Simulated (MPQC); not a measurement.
**Be2S2 ((BeS)2 ring) at USVWN4/STO-3G**

What is the energy difference between two shapes of Be2S2 ((BeS)2 ring) at USVWN4/STO-3G? 

The results are computed with MPQC 2.3.1.

3 further runs of the same task are left out: 3 that didn't finish.

### 1 The structure to begin with

Be2S2 has 4 atoms, charge 0, and is taken as a singlet. Geometry: a GFN2-xTB relaxation, a rough one for these elements and not checked as a minimum.

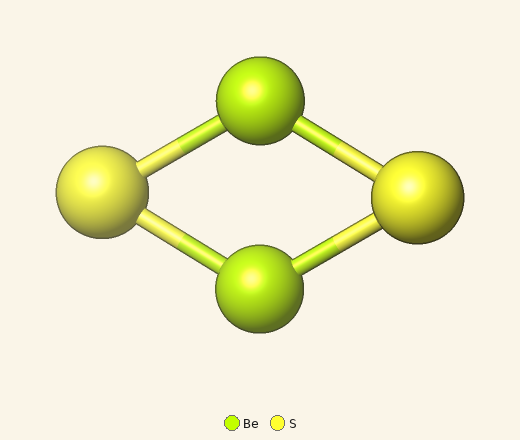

The structure, seen from a chosen angle (beryllium green, sulfur yellow).

### 2 A single-point energy at USVWN4/STO-3G

run.in

```
% Be2S2
molecule<Molecule>: (
    symmetry = c1
    unit = bohr
    { atoms geometry } = {
        Be [ -0.30917809 0.86632604 -1.63465089 ]
        S  [ 2.92523935 1.34486139 0.14913719 ]
        Be [ 0.30906471 -0.86632604 1.63616267 ]
        S  [ -2.92512597 -1.34486139 -0.15064897 ]
    }
)
basis<GaussianBasisSet>: (
    name = "STO-3G"
    molecule = $:molecule
    puream = yes
)
mpqc: (
    checkpoint = no
    savestate = no
    restart = no
    do_energy = yes
    do_gradient = no
    optimize = no
    mole<UKS>: (
        molecule = $:molecule
        basis = $:basis
        total_charge = 0
        multiplicity = 1
        memory = 1000000000
        print_evals = yes
        print_npa = yes
        maxiter = 60
        functional<StdDenFunctional>: ( name = "SVWN4" )
        guess_wavefunction<UHF>: (
            molecule = $:molecule
            total_charge = 0
            multiplicity = 1
            memory = 1000000000
            value_accuracy = 1e-3
            basis<GaussianBasisSet>: (
                name = "STO-2G"
                molecule = $:molecule
            )
        )
    )
)
```

Launch:

```
$ mpqc -o run.out run.in
```

What it wrote, shortened:

```text
MPQC: Massively Parallel Quantum Chemistry
[...]
      USCF::init: total charge = 0
[...]
      iter     1 energy = -792.2060383819 delta = 4.30530e-01
[...]
  Integrated electron density error = -0.002425695464
  iter     1 energy = -813.5747635664 delta = 4.49808e-01
  Integrated electron density error = -0.002400943482
  iter     2 energy = -813.6150001169 delta = 4.48822e-02
[...]
  Integrated electron density error = 0.000003469008
  iter    16 energy = -813.6401881974 delta = 2.23221e-05
  Integrated electron density error = 0.000003469153
  iter    17 energy = -813.6401880045 delta = 9.15010e-06
  Integrated electron density error = 0.000003469207
  iter    18 energy = -813.6401879501 delta = 4.70056e-06
  Integrated electron density error = 0.000003469239
  iter    19 energy = -813.6401879292 delta = 1.87350e-06
[...]
  <S^2>      = -0.000000
  total scf energy = -813.6401879292
Value of the MolecularEnergy: -813.6401879292
[...]
        symmetry = c1
[...]
        nbasis = 28
[...]
      nalpha = 20
      nbeta = 20
[...]
```

It took 3.9 s on 1 thread of Intel Xeon at 2.50GHz (Skylake/Cascade Lake), shared host.

### 3 The distorted shape

mol.in

```
molecule<Molecule>: (
   symmetry = c1
   unit = bohr
   { atoms geometry } = {
      Be [ -0.36453384 0.94503314 -1.63494569 ]
      S  [ 2.91458696 1.32063699 0.21780605 ]
      Be [ 0.36880273 -0.82503553 1.69622384 ]
      S  [ -2.90940344 -1.36316528 -0.18319005 ]
   }
)
basis<GaussianBasisSet>: (
   name = "STO-3G"
   molecule = $:molecule
   puream = yes
)
mpqc: (
   checkpoint = no
   savestate = no
   restart = no
   do_energy = yes
   do_gradient = no
   optimize = no
   mole<UKS>: (
      molecule = $:molecule
      basis = $:basis
      total_charge = 0
      multiplicity = 1
      memory = 1000000000
      print_evals = yes
      print_npa = yes
      maxiter = 60
      functional<StdDenFunctional>: ( name = "SVWN4" )
      guess_wavefunction<UHF>: (
         molecule = $:molecule
         total_charge = 0
         multiplicity = 1
         memory = 1000000000
         value_accuracy = 1e-3
         basis<GaussianBasisSet>: (
            name = "STO-2G"
            molecule = $:molecule
         )
      )
   )
)
```

Launch:

```
$ mpqc mol.in > mol.out
```

What it wrote, shortened:

```text
MPQC: Massively Parallel Quantum Chemistry
[...]
      USCF::init: total charge = 0
[...]
      iter     1 energy = -792.1949284911 delta = 4.30740e-01
[...]
  Integrated electron density error = -0.002504847903
  iter     1 energy = -813.5715599193 delta = 4.49847e-01
  Integrated electron density error = -0.002404966091
  iter     2 energy = -813.6123319665 delta = 4.50471e-02
[...]
  Integrated electron density error = 0.000000541049
  iter    15 energy = -813.6371830829 delta = 1.36772e-06
  Integrated electron density error = 0.000000540864
  iter    16 energy = -813.6371829012 delta = 1.58259e-05
  Integrated electron density error = 0.000000540963
  iter    17 energy = -813.6371827401 delta = 6.18785e-06
  Integrated electron density error = 0.000000541009
  iter    18 energy = -813.6371826948 delta = 1.72733e-06
[...]
  <S^2>      = -0.000000
  total scf energy = -813.6371826948
Value of the MolecularEnergy: -813.6371826948
[...]
        symmetry = c1
[...]
        nbasis = 28
[...]
      nalpha = 20
      nbeta = 20
[...]
```

Run time: 3.9 s. Hardware: 1 thread of Intel Xeon at 2.50GHz (Skylake/Cascade Lake), shared host.

### 4 What came out

At USVWN4/STO-3G:

| quantity | value |
| --- | --- |
| first shape: total energy | -813.64019 Eh |
| distorted shape: total energy | -813.63718 Eh |
| energy change with the atoms displaced | 0.082 eV |

With the atoms displaced the energy rises by 0.08 eV (1.9 kcal/mol). The first shape isn't relaxed at this level, so the change isn't measured from a minimum. The minimal basis adds a large error of its own.
